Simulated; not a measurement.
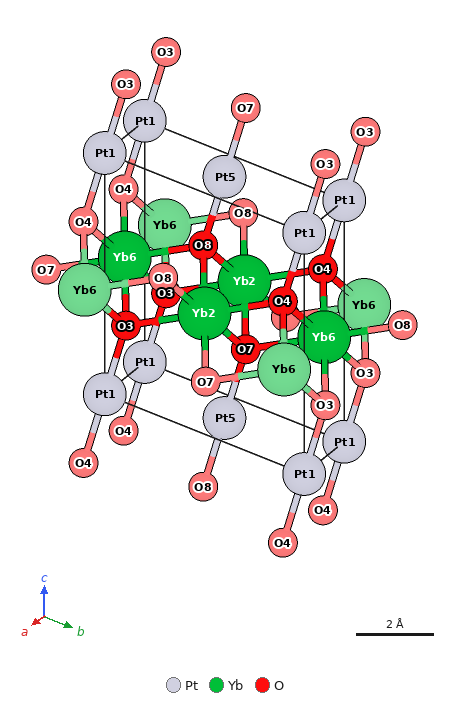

*The structure (ball-and-stick view of the reduced cell, seen slightly off an axis; neighbours outside the cell are drawn fainter; atoms are numbered from 1 in the order of the input).*

Near neighbours in the crystal (not all of them lie inside the picture): Pt has 2 O at 2.01 Å; Yb has 6 O at 2.23 Å; O has 1 Pt at 2.01 Å and 3 Yb at 2.23 Å.

YbPtO₂: single-point calculation (part 1 of 2)

YbPtO₂ (R-3m, 8 atoms in the cell), computed with DFT PBE, scalar-relativistic, plane waves, PAW.

The structure was built on a prototype by a generator; it need not be a known phase. The run did not end well. It belongs to a series of runs on one base structure; here: random orbitals: random, high filling. Figures and captions count atoms from 1; the log counts them from 0 in places.

**Input**
```yaml
crystal:
  lattice:
    - [1.66492262, 0.96124352, 6.28604448]
    - [-1.66492262, -0.96124353, 12.57208896]
    - [0.0, -3.8449741, 12.57208896]
  atoms:
    - { symbol: Pt, position: [0.0, 0.0, 0.0], spin: 2.0 }
    - { symbol: Yb, position: [0.5, 0.5, 0.0] }
    - { symbol: O, position: [0.1066, 0.1066, 0.0] }
    - { symbol: O, position: [0.8934, 0.8934, 0.0] }
    - { symbol: Pt, position: [0.0, 0.0, 0.5], spin: -2.0 }
    - { symbol: Yb, position: [0.5, 0.5, 0.5] }
    - { symbol: O, position: [0.1066, 0.1066, 0.5] }
    - { symbol: O, position: [0.8934, 0.8934, 0.5] }
basis:
  ecutwfc: 420
  ecutrho_ratio: 4
kpoints:
  mp_grid: { grid: [7, 7, 7] }
hamiltonian:
  xc: pbe
  hubbard:
    sites:
      - { site: 0, l: d, u_eff: 0.0, starting_ns: [{ spin: up, occupation_matrix: s0up }, { spin: down, occupation_matrix: s0down }] }
      - { site: 4, l: d, u_eff: 0.0, starting_ns: [{ spin: up, occupation_matrix: s4up }, { spin: down, occupation_matrix: s4down }] }
    occupation_matrices:
      s0up:
        matrix:
          - [0.97, 0.0, 0.0, 0.0, 0.0]
          - [0.0, 0.97, 0.0, 0.0, 0.0]
          - [0.0, 0.0, 0.97, 0.0, 0.0]
          - [0.0, 0.0, 0.0, 0.97, 0.0]
          - [0.0, 0.0, 0.0, 0.0, 0.97]
      s0down:
        matrix:
          - [0.7794, -0.08852, -0.1014, 0.16494, 0.31531]
          - [-0.08852, 0.51395, -0.40018, 0.19143, -0.14368]
          - [-0.1014, -0.40018, 0.6156, 0.18546, -0.07911]
          - [0.16494, 0.19143, 0.18546, 0.79549, -0.19257]
          - [0.31531, -0.14368, -0.07911, -0.19257, 0.24556]
      s4up:
        matrix:
          - [0.35668, -0.28745, 0.06761, -0.02369, 0.34458]
          - [-0.28745, 0.28466, -0.06846, 0.15084, -0.26705]
          - [0.06761, -0.06846, 0.94433, 0.03207, -0.11593]
          - [-0.02369, 0.15084, 0.03207, 0.92145, 0.13935]
          - [0.34458, -0.26705, -0.11593, 0.13935, 0.44287]
      s4down:
        matrix:
          - [0.97, 0.0, 0.0, 0.0, 0.0]
          - [0.0, 0.97, 0.0, 0.0, 0.0]
          - [0.0, 0.0, 0.97, 0.0, 0.0]
          - [0.0, 0.0, 0.0, 0.97, 0.0]
          - [0.0, 0.0, 0.0, 0.0, 0.97]
    ns_hold: until_converged
scf:
  occupations: { method: gaussian, width: 0.05 }
  lower_state_search: "off"
  max_iter: 150
output:
  forces: true
  stress: true
  eigenvalues: true
  populations: true
  hubbard: { sites: [{ site: 0, l: d }, { site: 4, l: d }] }
  write_density: true
  write_potential: true
  elf: true
  volumetric_format: npy
magnetization:
  spin_polarized: true
```

Launched with:
```bash
dft run input.yaml --threads 4 --pin off --max-ram 6144MiB --backend cpu --events-out ev --progress --plain --runs-dir out
```

**The program's output**
```
Warning: crystal.symmetry: narrowed to the stabiliser of the occupation matrices — unitary ops 4 → 2, anti-unitary 4 → 0; lowered by the specified shells (site 0, l: d), (site 4, l: d); largest admitted image defect 4.4e-16, smallest excluded 4.2e-1 — at a splitting's scale: the group the occupation matrices' own texture admits
basis.fft_grid_basis auto: the FFT boxes are laid along the combinations [[1, 0, 0], [-2, 1, 0], [0, -1, 1]] of the cell's own vectors, 6.573, 5.767 and 3.330 Å long. The dense box has 45×40×24 points. Along the cell's own vectors, as sized, it would have 45×90×90, 8.44 times as many. basis.fft_grid_basis: typed keeps the cell's own vectors: state it where this run's energies or levels are differenced outside the engine with another run's, or held beside a run that keeps those vectors. Those combinations have planes normal to reciprocal vector 3, as the cell's own vectors have. Each planar average written beside output.write_density, output.write_potential has a row for each plane of the box: 24. The volumetric files lie along those combinations, not along the cell's own vectors: a cube or XSF file states them, and fields.json those of NumPy files.
Pt: projections on atomic orbitals take those of the free atom [Kr 4d10 4f14] 5s2 5p6 5d9 6s1, of charge +0.00 (hamiltonian.pseudopotentials.projection_atoms); the dataset's partial waves leave at most 9.1e-5 of an orbital's norm unspanned inside its sphere
Yb: projections on atomic orbitals take those of the free atom [Kr 4d10] 4f14 5s2 5p6 5d0 6s2, of charge +0.00 (hamiltonian.pseudopotentials.projection_atoms); the dataset's partial waves leave at most 1.5e-4 of an orbital's norm unspanned inside its sphere
O: projections on atomic orbitals take those of the free atom [He] 2s2 2p4, of charge +0.00 (hamiltonian.pseudopotentials.projection_atoms); the dataset's partial waves leave at most 1.9e-8 of an orbital's norm unspanned inside its sphere
Engine: dft, aarch64-unknown-linux-gnu
Pseudopotentials: kind: paw
Pseudopotential: Pt, paw, valence charge 18, recommended cutoff 420 eV (normal), Pt.paw
Pseudopotential: Yb, paw, valence charge 24, recommended cutoff 420 eV (normal), Yb.paw
Pseudopotential: O, paw, valence charge 6, recommended cutoff 420 eV (normal), O.paw
Functional definition: PBE
  parameter kappa = 0.804
  parameter beta = 0.06672455060314922
  exchange = pbe_x(kappa = kappa, mu = beta*pi^2/3)
  correlation = pbe_c(beta = beta)
Crystal: 8 atoms, lattice volume = 120.722 Å³
Basis set: ecut = 420 eV, 2377 PW (Γ), FFT grids on a1, −2a1+a2, −a2+a3, exchange–correlation on 90×80×48 points (8 copies of the dense FFT grid, shifted against one another)
Bands: 68, of which v1, the nominal top of the filled ones, is band 54 counted from 1 (53 counted from 0)
Symmetry: 2 space group operations
k-points: 172 of 343
Non-local potential: Pt, projectors of the file, l = 0: 3, l = 1: 2, l = 2: 2, l = 3: 1
Non-local potential: Yb, projectors of the file, l = 0: 3, l = 1: 2, l = 2: 2, l = 3: 3
Non-local potential: O, projectors of the file, l = 0: 2, l = 1: 2, l = 2: 1
PAW form: soft (Blöchl's): semilocal exchange-correlation on the pseudo side does not see the compensation charge
PAW one-centre angular grid: Pt, 590 points (default); XC on 64 Gauss nodes
PAW one-centre angular grid: Yb, 590 points (default); XC on 64 Gauss nodes
PAW one-centre angular grid: O, 110 points (default); XC on 64 Gauss nodes
Initial density: superposition of atomic densities (chi_scale 0.1, normalization cell, long waves kept whole (reshape's long-wave potential 1.26 eV rms))
Starting moments: Σ|m| = 4 μB on 2 of 8 sites
Initial wavefunctions: pseudopotential atomic-orbital guess
Functional: x = pbe(κ = 0.804, μ = 0.2195149727645171), c = pbe(β = 0.06672455060314922)
```

A run of the calculation behind this (8 atoms in its input) was stopped at its time limit after 6.3 min of wall time on 4 threads of Arm Neoverse N1, with a peak memory of 2.3 GiB. The host was shared, so the time is rough. The program was a development build.
